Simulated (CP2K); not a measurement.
# PM3 run of GeSiH4F2 (SMILES F[SiH](F)[GeH3])

Aim: the energy change on altering one bond length of GeSiH4F2 at PM3, from 2 runs. 

The calculation is run with CP2K 2026.2.

2 further runs of the same task are left out: 1 that didn't finish, 1 set aside as unsound or not needed. Runs told in other sessions of the task aren't counted.

## Step 1: The molecule

The species is GeSiH4F2 (8 atoms), meant as a singlet with charge 0. SMILES: `F[SiH](F)[GeH3]`. The coordinates come from a PBE0-D4/def2-TZVP relaxation.

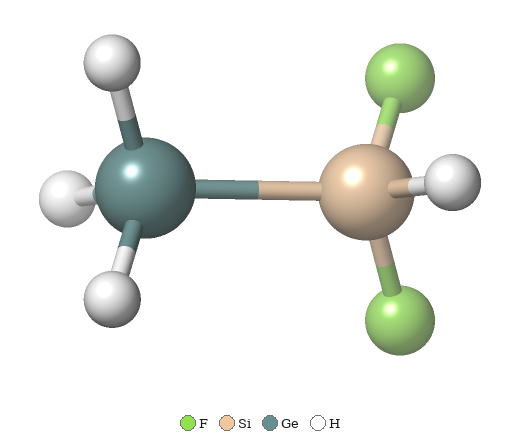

The structure, seen from a chosen angle (fluorine green, silicon light orange, germanium teal, hydrogen white).

## Step 2: The energy at PM3

The input, gas.inp:

```
&GLOBAL
    PROJECT_NAME gas
    RUN_TYPE ENERGY
    PRINT_LEVEL MEDIUM
&END GLOBAL

&FORCE_EVAL
    METHOD QUICKSTEP
    &DFT
        CHARGE 0
        MULTIPLICITY 1
        &QS
            METHOD PM3
            EPS_DEFAULT 1.0E-10
            &SE
                &COULOMB
                    CUTOFF [angstrom] 50
                    RC_RANGE [angstrom] 0
                &END COULOMB
                &EXCHANGE
                    CUTOFF [angstrom] 50
                    RC_RANGE [angstrom] 0
                &END EXCHANGE
            &END SE
        &END QS
        # no periodic images
        &POISSON
            PERIODIC NONE
            POISSON_SOLVER ANALYTIC
        &END POISSON
        &SCF
            SCF_GUESS ATOMIC
            EPS_SCF 1.0E-06
            MAX_SCF 80
            ADDED_MOS 2
            &DIAGONALIZATION
                ALGORITHM STANDARD
            &END DIAGONALIZATION
            &MIXING
                METHOD DIRECT_P_MIXING
                ALPHA 0.4
            &END MIXING
        &END SCF
        # extra output
        &PRINT
            &MOMENTS
                PERIODIC F
                REFERENCE COM
                MAX_MOMENT 1
            &END MOMENTS
            &MO ON
                ENERGIES T
                OCCUPATION_NUMBERS T
                NDIGITS 6
                &EACH
                    QS_SCF 0
                &END EACH
                ADD_LAST NUMERIC
            &END MO
            &HIRSHFELD OFF
            &END HIRSHFELD
        &END PRINT
    &END DFT
    # atoms, cell and kinds
    &SUBSYS
        # box in angstrom
        &CELL
            ABC [angstrom] 20 18.8 18.4
            PERIODIC NONE
        &END CELL
        &COORD
            F     11.295250     7.994250    10.393900
            Si    11.133350     9.286250     9.477400
            F     11.976550     9.026450     8.151800
            Ge     8.841950     9.577250     8.915200
            H     11.769950    10.417050    10.191400
            H      8.023450     9.802450    10.195300
            H      8.311150     8.336250     8.185300
            H      8.687950    10.805750     8.006100
        &END COORD
    &END SUBSYS
&END FORCE_EVAL
```

On the command line:

```sh
$ OMP_NUM_THREADS=1 cp2k.psmp -i gas.inp > gas.out 2>&1
```

Log:

```text
CP2K| version string:                                       CP2K version 2026.2
[...]
 GLOBAL| Method name                                                        CP2K
[...]
 GLOBAL| Run type                                                         ENERGY
[...]
                             - Atoms:                                          8
[...]
                             - Spherical basis functions:                     20
[...]
 Number of electrons:                                                         26
[...]
     1 P_Mix/Diag. 0.40E+00    0.0     0.70911878       -37.2330236903 -3.72E+01
[...]
    18 DIIS/Diag.  0.20E-06    0.0     0.00000069       -40.6073024671 -1.92E-11
  *** SCF run converged in    18 steps ***
  Core-core repulsion energy [eV]:                           1243.49509304164485
  Core Hamiltonian energy [eV]:                             -1871.59575292353134
  Two-electron integral energy [eV]:                         -953.76046985903520
  Electronic energy [eV]:                                   -2348.47598785304899
  Total energy [eV]:                                        -1104.98089481140414
  Atomic reference energy [eV]:                              1098.38847975668909
  Heat of formation [kcal/mol]:                              -152.02471474187550
[...]
 SE_DIPOLE| Moment [Debye]         -0.33011407      -0.90958872      -0.51922900
 SE_DIPOLE| Derivative [a.u.]       0.00000000       0.00000000       0.00000000
 ENERGY| Total FORCE_EVAL ( QS ) energy [hartree]            -40.607302467094875
[...]
```

Run time: 0.76 s. Hardware: 1 thread of Intel Xeon 6975P-C (Granite Rapids), shared host; peak memory 0.19 GiB.

## Step 3: The distorted shape

The input, gas.inp:

```
&GLOBAL
  PROJECT_NAME gas
  RUN_TYPE ENERGY
  PRINT_LEVEL MEDIUM
&END GLOBAL

&FORCE_EVAL
  METHOD Quickstep
  &DFT
    # Quickstep
    &QS
      METHOD PM3
      EPS_DEFAULT 1.0E-10
      &SE
        &COULOMB
          CUTOFF [angstrom] 50
          RC_RANGE [angstrom] 0
        &END COULOMB
        &EXCHANGE
          CUTOFF [angstrom] 50
          RC_RANGE [angstrom] 0
        &END EXCHANGE
      &END SE
    &END QS
    &POISSON
      PERIODIC NONE
      POISSON_SOLVER ANALYTIC
    &END POISSON
    # SCF settings
    &SCF
      SCF_GUESS ATOMIC
      EPS_SCF 1.0E-06
      MAX_SCF 80
      ADDED_MOS 2
      &DIAGONALIZATION
        ALGORITHM STANDARD
      &END DIAGONALIZATION
      &MIXING
        METHOD DIRECT_P_MIXING
        ALPHA 0.4
      &END MIXING
    &END SCF
    &PRINT
      &MOMENTS
        PERIODIC F
        REFERENCE COM
        MAX_MOMENT 1
      &END MOMENTS
      &MO ON
        ENERGIES T
        OCCUPATION_NUMBERS T
        NDIGITS 6
        &EACH
          QS_SCF 0
        &END EACH
        ADD_LAST NUMERIC
      &END MO
      &HIRSHFELD OFF
      &END HIRSHFELD
    &END PRINT
  &END DFT
  # structure
  &SUBSYS
    # vacuum box
    &CELL
      ABC 20.1 18.8 18.4
      PERIODIC NONE
    &END CELL
    &COORD
      F     11.282022     7.994250    10.420451
      Si    11.120122     9.286250     9.503951
      F     12.089778     8.987487     7.979549
      Ge     8.828722     9.577250     8.941751
      H     11.756722    10.417050    10.217951
      H      8.010222     9.802450    10.221851
      H      8.297922     8.336250     8.211851
      H      8.674722    10.805750     8.032651
    &END COORD
  &END SUBSYS
&END FORCE_EVAL
```

On the command line:

```sh
$ OMP_NUM_THREADS=1 cp2k.psmp -i gas.inp -o gas.out
```

Log:

```text
CP2K| version string:                                       CP2K version 2026.2
[...]
 GLOBAL| Method name                                                        CP2K
[...]
 GLOBAL| Run type                                                         ENERGY
[...]
                             - Atoms:                                          8
[...]
                             - Spherical basis functions:                     20
[...]
 Number of electrons:                                                         26
[...]
     1 P_Mix/Diag. 0.40E+00    0.0     0.70998849       -37.3115639279 -3.73E+01
[...]
    18 DIIS/Diag.  0.10E-06    0.0     0.00000025       -40.5797599597 -1.80E-12
  *** SCF run converged in    18 steps ***
  Core-core repulsion energy [eV]:                           1210.53603059897705
  Core Hamiltonian energy [eV]:                             -1872.65515314996674
  Two-electron integral energy [eV]:                         -884.22460504119658
  Electronic energy [eV]:                                   -2314.76745567056514
  Total energy [eV]:                                        -1104.23142507158809
  Atomic reference energy [eV]:                              1098.38847975668909
  Heat of formation [kcal/mol]:                              -134.74153058894433
[...]
 SE_DIPOLE| Moment [Debye]          0.43692264      -1.05023647      -1.20418948
 SE_DIPOLE| Derivative [a.u.]       0.00000000       0.00000000       0.00000000
 ENERGY| Total FORCE_EVAL ( QS ) energy [hartree]            -40.579759959746966
[...]
```

Wall time 0.76 s (1 thread of Intel Xeon 6975P-C (Granite Rapids), shared host); peak memory 0.19 GiB.

## Step 4: What came out

Level: PM3.

| quantity | value |
| --- | --- |
| first shape: total energy | -40.60730 Eh |
| first shape: dipole moment | 1.10 D |
| first shape: HOMO energy | -10.10 eV |
| first shape: LUMO energy | -1.93 eV |
| first shape: HOMO–LUMO gap | 8.17 eV |
| first shape: heat of formation | -152.0 kcal/mol |
| distorted shape: total energy | -40.57976 Eh |
| distorted shape: dipole moment | 1.66 D |
| distorted shape: HOMO energy | -10.33 eV |
| distorted shape: LUMO energy | -2.09 eV |
| distorted shape: HOMO–LUMO gap | 8.24 eV |
| distorted shape: heat of formation | -134.7 kcal/mol |
| energy change with the Si2–F3 bond stretched from 1.592 to 1.831 Å | 0.749 eV |

What this shows: With the Si2–F3 bond stretched from 1.592 to 1.831 Å the energy rises by 0.75 eV (17.3 kcal/mol). The first shape isn't relaxed at this level, so the change isn't measured from a minimum.
